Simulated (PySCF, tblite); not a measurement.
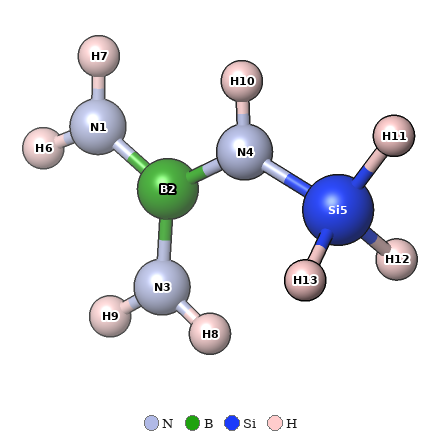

BSiN₃H₈, SMILES NB(N)N[SiH3]. Vertical core-electron binding energies by ΔSCF (SCAN, pcX-2 on the ionised atom, pcseg-1 elsewhere, spin-free X2C; PySCF, at a GFN2-xTB geometry (a minimum by its frequencies)), gas phase, against the vacuum level. One atom of each kind was ionised; within a panel, areas follow the number of like atoms and 2j + 1 (2p levels are split by first-order spin-orbit coupling, an approximation), each panel is scaled alone, Gaussians of 0.6 eV full width. Only the regions named are shown.

Question: Predict the Si 2p, N 1s and Si 1s photoelectron lines.

Answer:
| level | atoms | binding energy (eV) |
| --- | --- | --- |
| Si 2p1/2 | Si5 | 107.3 |
| Si 2p3/2 | Si5 | 106.7 |
| N 1s | N1, N3 | 404.5 |
| N 1s | N4 | 403.8 |
| Si 1s | Si5 | 1846.5 |

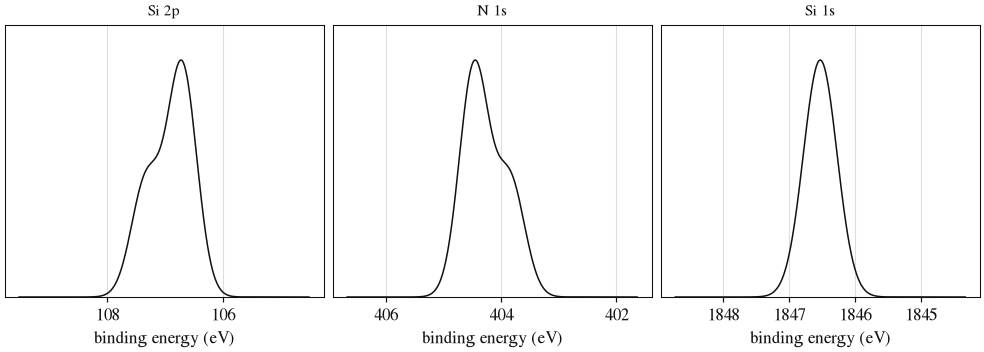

Caveats: one conformer of a flexible molecule; the tight-binding geometry is rougher than a DFT one and adds to the error.

Wall times with 13 atoms in the input: PySCF, 39 s, on one thread of Arm Neoverse V2. The hosts were shared, so the times are rough.
